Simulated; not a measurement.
# Hf4Si4Pt (element-swapped structure): how the settings move a single-point run

How sensitive is a single-point run of Hf4Si4Pt (element-swapped structure) to its settings? A reference run comes first, then four runs with altered input.

Computed with an electronic-structure code (reference: DFT r2SCAN, plane waves, PAW, scalar-relativistic, no spin polarisation, unless a step's input says otherwise).

**1. Starting point**

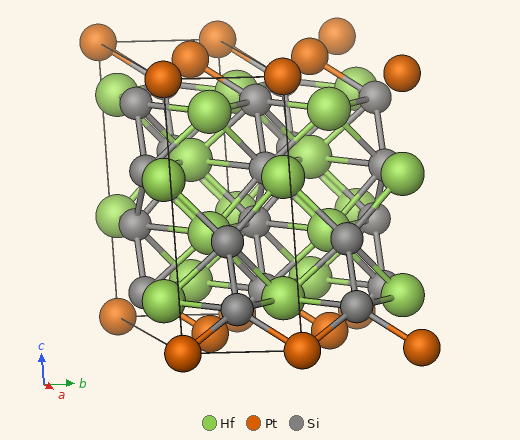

The starting structure, seen slightly off an axis (hafnium green, platinum orange, silicon grey). 1×2×1 cells are drawn. Atoms on the faces are drawn again on the opposite ones. The cell drawn here is the conventional one.

Structure file:

```xyz
9
Lattice="0.0000 3.7313 0.0000 4.8233 -1.8657 0.0000 -1.8908 1.8657 -8.0957" Properties=species:S:1:pos:R:3 pbc="T T T"
Hf    2.8594    0.0000   -5.0112
Hf    0.0731    3.7313   -3.0844
Hf    0.0954    3.7313   -6.8163
Hf    2.8371    0.0000   -1.2794
Pt    0.0000    0.0000    0.0000
Si    0.6801    1.8657   -4.9667
Si    2.2524    1.8657   -3.1290
Si    2.1289    1.8656   -6.8837
Si    0.8036    1.8657   -1.2119
```

**2. Baseline**

input.yaml reads:

```yaml
crystal:
  lattice:
    - [0.0, 3.7313, 0.0]
    - [4.823335, -1.86565, 0.0]
    - [-1.890835, 1.86565, -8.095651]
  atoms:
    - { symbol: Hf, position: [0.10824, 0.83548, 0.619] }
    - { symbol: Hf, position: [0.89176, 0.16452, 0.381] }
    - { symbol: Hf, position: [0.75394, 0.34985, 0.84197] }
    - { symbol: Hf, position: [0.24606, 0.65015, 0.15803] }
    - { symbol: Pt, position: [0.0, 0.0, 0.0] }
    - { symbol: Si, position: [0.384, 0.3815, 0.6135] }
    - { symbol: Si, position: [0.616, 0.6185, 0.3865] }
    - { symbol: Si, position: [0.4622, 0.7747, 0.8503] }
    - { symbol: Si, position: [0.5378, 0.2253, 0.1497] }
  symmetry: { tolerance: 0.0003 }
kpoints:
  mp_grid: { grid: [5, 5, 5], shift: [0, 0, 0] }
magnetization:
  spin_polarized: false
scf:
  occupations: { method: fermi_dirac }
hamiltonian:
  pseudopotentials: { kind: paw }
  xc: r2scan
basis:
  ecutwfc: 500
output:
  forces: true
  stress: true
  eigenvalues: true
  write_density: true
  write_potential: true
  elf: true
  volumetric_format: npy
```

On the command line:

```console
$ dft run input.yaml --threads 1 --pin off --max-ram 2560MiB --backend cpu --events-out ev --progress --plain --runs-dir out
```

What it wrote (excerpt; [...] marks lines left out):

```text
Warning: RAYON_NUM_THREADS=1 ignored (pool sized by the plan → 1); use --threads N
[...]
Pseudopotentials: kind: paw
Pseudopotential: Hf, paw, valence charge 26, recommended cutoff 500 eV (meta_gga), Hf.paw
Pseudopotential: Pt, paw, valence charge 18, recommended cutoff 500 eV (meta_gga), Pt.paw
Pseudopotential: Si, paw, valence charge 4, recommended cutoff 500 eV (meta_gga), Si.paw
Functional definition: r2SCAN
[...]
Crystal: 9 atoms, lattice volume = 145.700 Å³
Basis set: ecut = 500 eV, 3719 PW (Γ), exchange–correlation on 120×160×256 points (64 copies of the dense FFT grid, shifted against one another)
Bands: 83, of which v1, the nominal top of the filled ones, is band 69 counted from 1 (68 counted from 0)
Symmetry: 4 space group operations
Space group: C2/m (ITA 12), of the structure as read, at distance tolerance 1.6e-3 Å
k-points: 39 of 125
[...]
SCF iter   1: F=—  HF=-78033.637665 eV  |F-HF|=—  |Δ(HF+E_count)|=         —  Δρ=1.02e-2  dr2=2.50e-1  dr2_τ=1.89e-1  ethr=1.77e-3  ⟨swp⟩=5.2  Hψ=11196  notcnv=0  defer=31
[...]
SCF iter   9: F=-78033.698942 eV  HF=-78033.698942 eV  |F-HF|=2.45e-8  |Δ(HF+E_count)|=   1.30e-7  Δρ=5.00e-6  dr2=6.50e-8  dr2_τ=7.25e-9  ethr=7.25e-11  ⟨swp⟩=13.7  Hψ=28330  notcnv=0
[...]
SCF converged after 9 iterations
Free energy (F): -78033.698942 eV
[...]
E sigma→0 (E₀):  -78033.637515 eV
Entropy (-TS):   -0.122854 eV (-13.650 meV/atom)
Fermi energy:    19.042043 eV
[...]
--- Forces (eV/Å), atoms counted from 1 ---
  atom   1  Hf    -0.09279216     0.00000000     0.23098606
  atom   2  Hf     0.09279216     0.00000000    -0.23098606
  atom   3  Hf     0.25062849     0.00000000     0.08555914
  atom   4  Hf    -0.25062849     0.00000000    -0.08555914
  atom   5  Pt     0.00000000     0.00000000     0.00000000
  atom   6  Si     0.32650319     0.00000000    -0.03636137
  atom   7  Si    -0.32650319     0.00000000     0.03636137
  atom   8  Si    -0.41583826     0.00000000     0.72470183
[...]
--- Stress (GPa, compression-positive) ---
        5.991720       0.000000       0.873510
        0.000000       6.656509       0.000000
        0.873509       0.000000       5.284662
  P = ⅓ Tr σ = 5.9776 GPa (59.776 kbar)
--- Band table (eV; the first three rows and the last of 39) ---
[...]
```

It took 49 s on 1 thread of an x86-64 CPU, shared host; peak memory 1 GiB.

**3. Changed: symmetry.detect false, mp_grid.grid [2, 2, 2], pseudopotentials.source jth, tolerance left out**

Changes to input.yaml since step 2:

```diff
@@ -15,5 +15,5 @@
     - { symbol: Si, position: [0.5378, 0.2253, 0.1497] }
-  symmetry: { tolerance: 0.0003 }
+  symmetry: { detect: false }
 kpoints:
-  mp_grid: { grid: [5, 5, 5], shift: [0, 0, 0] }
+  mp_grid: { grid: [2, 2, 2], shift: [0, 0, 0] }
 magnetization:
@@ -23,3 +23,3 @@
 hamiltonian:
-  pseudopotentials: { kind: paw }
+  pseudopotentials: { kind: paw, source: jth }
   xc: r2scan
```

On the command line:

```console
$ dft run input.yaml --threads 1 --pin off --max-ram 2560MiB --backend cpu --events-out ev --progress --plain --runs-dir out
```

What it wrote (excerpt; [...] marks lines left out):

```text
Warning: basis.ecutwfc = 500 eV is below the records' recommended 1230 eV, and the density's cutoff is lower with it unless basis.ecutrho_ratio is high enough to keep the records' density cutoff: compare with a run at a higher cutoff
Warning: <dir> the checks of this Hf dataset prove no rule for summing its radial tables, as where they were carried onto another mesh than they were made on, and Gregory's rule is taken, under which a leading mesh point left out moves its sums only by what lay on the interval it spanned. [...]
Warning: <dir> the checks of this Pt dataset prove no rule for summing its radial tables, as where they were carried onto another mesh than they were made on, and Gregory's rule is taken, under which a leading mesh point left out moves its sums only by what lay on the interval it spanned. [...]
Warning: <dir> the checks of this Si dataset prove no rule for summing its radial tables, as where they were carried onto another mesh than they were made on, and Gregory's rule is taken, under which a leading mesh point left out moves its sums only by what lay on the interval it spanned. [...]
Warning: RAYON_NUM_THREADS=1 ignored (pool sized by the plan → 1); use --threads N
[...]
Pseudopotentials: kind: paw
Pseudopotential: Hf, paw, valence charge 12, recommended cutoff 1230 eV (normal), Hf.paw
Pseudopotential: Pt, paw, valence charge 10, recommended cutoff 750 eV (normal), Pt.paw
[...]
Functional definition: r2SCAN
[...]
Crystal: 9 atoms, lattice volume = 145.700 Å³
Basis set: ecut = 500 eV, 3719 PW (Γ), exchange–correlation on 144×192×320 points (64 copies of the dense FFT grid, shifted against one another)
Bands: 46, of which v1, the nominal top of the filled ones, is band 37 counted from 1 (36 counted from 0)
Symmetry: 1 space group operations
k-points: 8
[...]
SCF iter   1: F=—  HF=-50692.447756 eV  |F-HF|=—  |Δ(HF+E_count)|=         —  Δρ=1.30e-1  dr2=9.03e1  dr2_τ=1.72e0  ethr=3.10e-3  ⟨swp⟩=9.0  Hψ=2225  notcnv=0
[...]
SCF iter  13: F=-50684.293414 eV  HF=-50684.293414 eV  |F-HF|=1.52e-7  |Δ(HF+E_count)|=   7.69e-7  Δρ=3.97e-6  dr2=1.05e-8  dr2_τ=4.28e-8  ethr=1.24e-10  ⟨swp⟩=18.8  Hψ=5160  notcnv=0
[...]
SCF converged after 13 iterations
Free energy (F): -50684.293414 eV
[...]
E sigma→0 (E₀):  -50684.217612 eV
Entropy (-TS):   -0.151604 eV (-16.845 meV/atom)
Fermi energy:    15.603190 eV
[...]
--- Forces (eV/Å), atoms counted from 1 ---
  atom   1  Hf    -0.59055692    -0.00000037     0.39011634
  atom   2  Hf     0.59055681     0.00000034    -0.39011594
  atom   3  Hf     0.53599182     0.00000043     0.33174890
  atom   4  Hf    -0.53599207    -0.00000046    -0.33174920
  atom   5  Pt     0.00000020     0.00000004    -0.00000026
  atom   6  Si     0.48675021     0.00000060    -0.00356380
  atom   7  Si    -0.48674780    -0.00000138     0.00356399
  atom   8  Si    -0.60215175    -0.00000054     0.82668362
[...]
--- Stress (GPa, compression-positive) ---
        3.945663       0.000000       1.459990
        0.000000       8.395495       0.000000
        1.459989       0.000000       5.017950
  P = ⅓ Tr σ = 5.7864 GPa (57.864 kbar)
--- Band table (eV; the first three rows and the last of 8) ---
[...]
```

Wall time 24 s (1 thread of an x86-64 CPU, shared host); peak memory 1 GiB.

A change of potentials puts the total energy on another scale; the largest force goes from 0.84 to 1.02 eV/Å. The k-point mesh changed too. The cutoff is far under what these potentials recommend, so these values carry a basis error that can be large. Cost: 13 SCF cycles against 9, 24 s against 49 s.

**4. Changed: scf.algorithm density_mixing**

Changes to input.yaml since step 2:

```diff
@@ -22,2 +22,3 @@
   occupations: { method: fermi_dirac }
+  algorithm: density_mixing
 hamiltonian:
@@ -31,5 +32 @@
   eigenvalues: true
-  write_density: true
-  write_potential: true
-  elf: true
-  volumetric_format: npy
```

On the command line:

```console
$ dft run input.yaml --threads 1 --pin off --max-ram 2560MiB --backend cpu --events-out ev --progress --plain --runs-dir out
```

What it wrote (excerpt; [...] marks lines left out):

```text
Warning: RAYON_NUM_THREADS=1 ignored (pool sized by the plan → 1); use --threads N
[...]
Pseudopotentials: kind: paw
Pseudopotential: Hf, paw, valence charge 26, recommended cutoff 500 eV (meta_gga), Hf.paw
Pseudopotential: Pt, paw, valence charge 18, recommended cutoff 500 eV (meta_gga), Pt.paw
Pseudopotential: Si, paw, valence charge 4, recommended cutoff 500 eV (meta_gga), Si.paw
Functional definition: r2SCAN
[...]
Crystal: 9 atoms, lattice volume = 145.700 Å³
Basis set: ecut = 500 eV, 3719 PW (Γ), exchange–correlation on 120×160×256 points (64 copies of the dense FFT grid, shifted against one another)
Bands: 83, of which v1, the nominal top of the filled ones, is band 69 counted from 1 (68 counted from 0)
Symmetry: 4 space group operations
Space group: C2/m (ITA 12), of the structure as read, at distance tolerance 1.6e-3 Å
k-points: 39 of 125
[...]
SCF converged after 9 iterations
Free energy (F): -78033.698942 eV
[...]
E sigma→0 (E₀):  -78033.637515 eV
Entropy (-TS):   -0.122854 eV (-13.650 meV/atom)
Fermi energy:    19.042043 eV
[...]
--- Forces (eV/Å), atoms counted from 1 ---
  atom   1  Hf    -0.09279193     0.00000000     0.23098601
  atom   2  Hf     0.09279193     0.00000000    -0.23098601
  atom   3  Hf     0.25062812     0.00000000     0.08555897
  atom   4  Hf    -0.25062812     0.00000000    -0.08555897
  atom   5  Pt     0.00000000     0.00000000     0.00000000
  atom   6  Si     0.32650313     0.00000000    -0.03636141
  atom   7  Si    -0.32650313     0.00000000     0.03636141
  atom   8  Si    -0.41583832     0.00000000     0.72470190
[...]
--- Stress (GPa, compression-positive) ---
        5.991722       0.000000       0.873509
        0.000000       6.656511       0.000000
        0.873509       0.000000       5.284664
  P = ⅓ Tr σ = 5.9776 GPa (59.776 kbar)
--- Band table (eV; the first three rows and the last of 39) ---
[...]
```

It took 41 s on 1 thread of an x86-64 CPU, shared host; peak memory 1 GiB.

Energy and cycle count are those of the reference, so the change (solver) left the result and the number of cycles as they were.

**5. Changing settings: mp_grid.shift [0.5, 0.5, 0.5]**

Changes to input.yaml since step 2:

```diff
@@ -17,3 +17,3 @@
 kpoints:
-  mp_grid: { grid: [5, 5, 5], shift: [0, 0, 0] }
+  mp_grid: { grid: [5, 5, 5], shift: [0.5, 0.5, 0.5] }
 magnetization:
@@ -31,5 +31 @@
   eigenvalues: true
-  write_density: true
-  write_potential: true
-  elf: true
-  volumetric_format: npy
```

On the command line:

```console
$ dft run input.yaml --threads 1 --pin off --max-ram 2560MiB --backend cpu --events-out ev --progress --plain --runs-dir out
```

What it wrote (excerpt; [...] marks lines left out):

```text
Warning: crystal.symmetry: narrowed to the stabiliser of the k-point mesh — unitary ops 4 → 2; excluded 2 operations that carry a point of the 5×5×5 mesh (shift [0.5, 0.5, 0.5]) off the mesh (the run samples exactly the mesh kpoints.mp_grid names, as under crystal.symmetry.detect: false, [...]
Warning: RAYON_NUM_THREADS=1 ignored (pool sized by the plan → 1); use --threads N
[...]
Pseudopotentials: kind: paw
Pseudopotential: Hf, paw, valence charge 26, recommended cutoff 500 eV (meta_gga), Hf.paw
Pseudopotential: Pt, paw, valence charge 18, recommended cutoff 500 eV (meta_gga), Pt.paw
Pseudopotential: Si, paw, valence charge 4, recommended cutoff 500 eV (meta_gga), Si.paw
Functional definition: r2SCAN
[...]
Crystal: 9 atoms, lattice volume = 145.700 Å³
Basis set: ecut = 500 eV, 3719 PW (Γ), exchange–correlation on 120×160×256 points (64 copies of the dense FFT grid, shifted against one another)
Bands: 83, of which v1, the nominal top of the filled ones, is band 69 counted from 1 (68 counted from 0)
Symmetry: 2 space group operations
[...]
SCF iter   9: F=-78033.701204 eV  HF=-78033.701204 eV  |F-HF|=2.57e-8  |Δ(HF+E_count)|=   9.50e-8  Δρ=4.65e-6  dr2=6.46e-8  dr2_τ=6.37e-9  ethr=7.25e-11  ⟨swp⟩=10.3  Hψ=23124  notcnv=0
[...]
SCF converged after 9 iterations
Free energy (F): -78033.701204 eV
[...]
E sigma→0 (E₀):  -78033.639463 eV
Entropy (-TS):   -0.123482 eV (-13.720 meV/atom)
Fermi energy:    19.010030 eV
[...]
--- Forces (eV/Å), atoms counted from 1 ---
  atom   1  Hf    -0.11534554    -0.00457107     0.21041587
  atom   2  Hf     0.11534554     0.00457107    -0.21041587
  atom   3  Hf     0.19829264     0.01341619     0.08136468
  atom   4  Hf    -0.19829264    -0.01341619    -0.08136468
  atom   5  Pt     0.00000000     0.00000000     0.00000000
  atom   6  Si     0.32553093    -0.01507246     0.01793164
  atom   7  Si    -0.32553093     0.01507246    -0.01793164
  atom   8  Si    -0.37280242    -0.00080130     0.65820107
[...]
--- Stress (GPa, compression-positive) ---
        5.959399      -0.000791       0.947082
       -0.000791       6.483478      -0.001217
        0.947082      -0.001217       5.443215
  P = ⅓ Tr σ = 5.9620 GPa (59.620 kbar)
--- Band table (eV; the first three rows and the last of 63) ---
[...]
```

Run time: 61 s. Hardware: 1 thread of an x86-64 CPU, shared host; peak memory 1.2 GiB.

Changing the k-point mesh moves the energy by -0.3 meV/atom, and the largest force goes from 0.84 to 0.76 eV/Å. The energy is not variational in the mesh, so the sign tells nothing.

**6. A run with other settings**

Changes to input.yaml since step 2:

```diff
@@ -31,5 +31,2 @@
   eigenvalues: true
-  write_density: true
-  write_potential: true
-  elf: true
-  volumetric_format: npy
+total_charge: -1
```

On the command line:

```console
$ dft run input.yaml --threads 1 --pin off --max-ram 2560MiB --backend cpu --events-out ev --progress --plain --runs-dir out
```

What it wrote (excerpt; [...] marks lines left out):

```text
Warning: RAYON_NUM_THREADS=1 ignored (pool sized by the plan → 1); use --threads N
[...]
Pseudopotentials: kind: paw
Pseudopotential: Hf, paw, valence charge 26, recommended cutoff 500 eV (meta_gga), Hf.paw
Pseudopotential: Pt, paw, valence charge 18, recommended cutoff 500 eV (meta_gga), Pt.paw
Pseudopotential: Si, paw, valence charge 4, recommended cutoff 500 eV (meta_gga), Si.paw
Functional definition: r2SCAN
[...]
Crystal: 9 atoms, lattice volume = 145.700 Å³
Basis set: ecut = 500 eV, 3719 PW (Γ), exchange–correlation on 120×160×256 points (64 copies of the dense FFT grid, shifted against one another)
Bands: 84, of which v1, the nominal top of the filled ones, is band 70 counted from 1 (69 counted from 0)
Symmetry: 4 space group operations
Space group: C2/m (ITA 12), of the structure as read, at distance tolerance 1.6e-3 Å
k-points: 39 of 125
[...]
SCF converged after 11 iterations
Free energy (F): -78014.560031 eV
[...]
E sigma→0 (E₀):  -78014.497219 eV
Entropy (-TS):   -0.125624 eV (-13.958 meV/atom)
Fermi energy:    19.233610 eV
[...]
--- Forces (eV/Å), atoms counted from 1 ---
  atom   1  Hf    -0.12640066     0.00000000     0.18857874
  atom   2  Hf     0.12640066     0.00000000    -0.18857874
  atom   3  Hf     0.31640621     0.00000000     0.27111779
  atom   4  Hf    -0.31640621     0.00000000    -0.27111779
  atom   5  Pt     0.00000000     0.00000000     0.00000000
  atom   6  Si     0.21551903     0.00000000    -0.05586358
  atom   7  Si    -0.21551903     0.00000000     0.05586358
  atom   8  Si    -0.47577091     0.00000000     0.83720511
[...]
--- Stress (GPa, compression-positive) ---
       -1.207749       0.000000       0.235640
        0.000000       0.109387       0.000000
        0.235640       0.000000      -0.862601
  P = ⅓ Tr σ = -0.6537 GPa (-6.537 kbar)
--- Band table (eV; the first three rows and the last of 39) ---
[...]
```

Wall time 47 s (1 thread of an x86-64 CPU, shared host); peak memory 1 GiB.

**7. Checking the result**

The run converged and reported no error. Convergence says nothing about whether the input makes sense.

The suspect setting: total_charge is -1. The typed charge changes the electron count, so this is no longer the system that was meant.

To undo it: delete total_charge (the default then holds).

A change of charge puts the total energy on another scale; the pressure goes from 6.0 to -0.7 GPa and the largest force goes from 0.84 to 0.96 eV/Å. A charged periodic cell is neutralised by a uniform background, so its energy and pressure also depend on the cell's size.

**8. All runs together**

```csv
run,ending,energy change,pressure (GPa),gap (eV),force (eV/Å),cycles,time
reference,converged,0,6.0,0.00,0.84,9,49 s
"1: symmetry.detect false, mp_grid.grid [2, 2, 2], pseudopotentials.source jth, tolerance left out",converged,not comparable,5.8,0.00,1.02,13,24 s
2: scf.algorithm density_mixing,converged,0.0 meV/atom,6.0,0.00,0.84,9,41 s
"3: mp_grid.shift [0.5, 0.5, 0.5]",converged,-0.3 meV/atom,6.0,0.00,0.76,9,61 s
4: total_charge -1,converged,not comparable,-0.7,0.00,0.96,11,47 s
```

Times don't compare one to one where runs were asked for different outputs or read a saved state (see the inputs); cycles may leave out searches for a lower state.

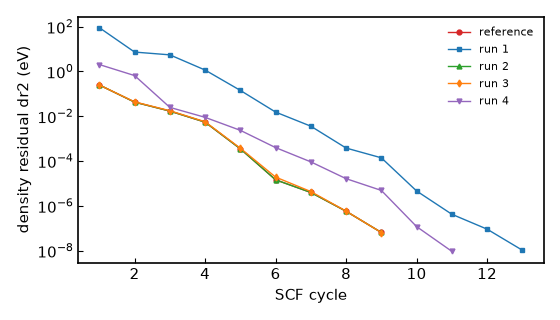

Residual by cycle in the longest SCF loop of each run; runs are numbered as in the table.

Of the converged runs whose energies compare with the reference's, «mp_grid.shift [0.5, 0.5, 0.5]» moves the energy most (-0.3 meV/atom) and «scf.algorithm density_mixing» least (0.0 meV/atom). Run 1 ran under the cutoff that the potentials recommend, as the log warns, so basis error is mixed into its values, and swamps them where the cutoff is far short.

The reference is no final answer either: it is run without spin, though an odd electron count or open d shells could carry moments; the structure is made up and not relaxed.
